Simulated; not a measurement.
# Atomic motion in the optical modes of WTe₂

A single layer of WTe₂ with a hexagonal cell, 3.7 Å from its lowest to its highest nuclei, with a = 3.414 Å in the plane. Drawn are three of the zone-centre modes. The arrows give direction and relative size of each atom's displacement. Modes computed with LDA by linear response (a plane-wave cutoff of 420 eV and 15 × 15 × 1 k-points).

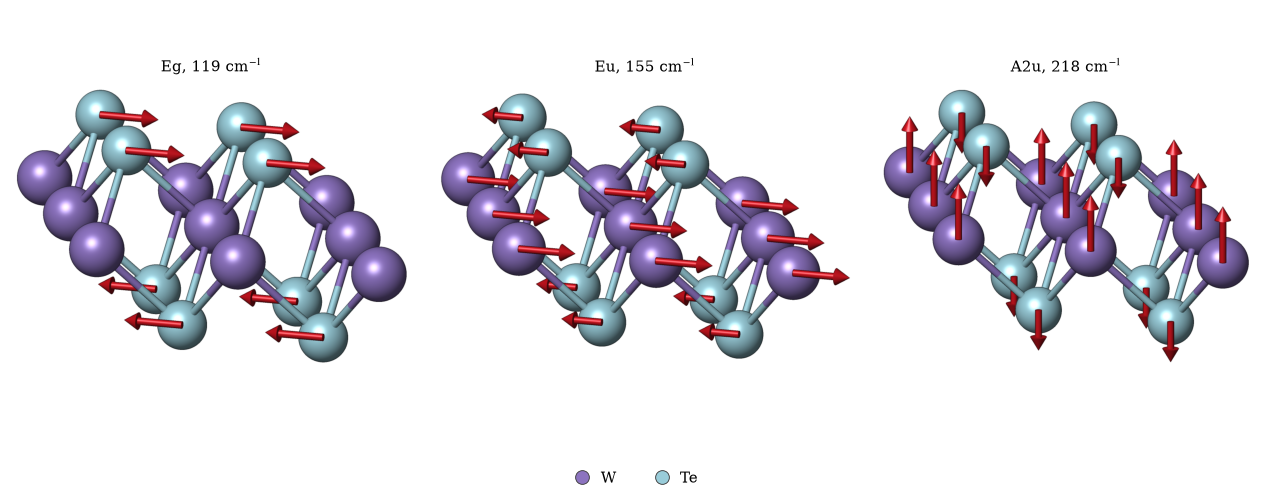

- The Eg mode at 119 cm⁻¹ is twofold, so the motion can also point elsewhere; in it only Te atoms move.
- The Eu mode at 155 cm⁻¹ is twofold, so the motion can also point elsewhere; in it W has 58 % of the kinetic energy.
- The A2u mode at 218 cm⁻¹: W has 58 % of the kinetic energy.

The run (DFPT phonons, LDA, Te2W, 3 atoms, k-mesh 15×15×1, cutoff 420 eV) took 92 s on 4 threads of Arm Neoverse V2, shared host.
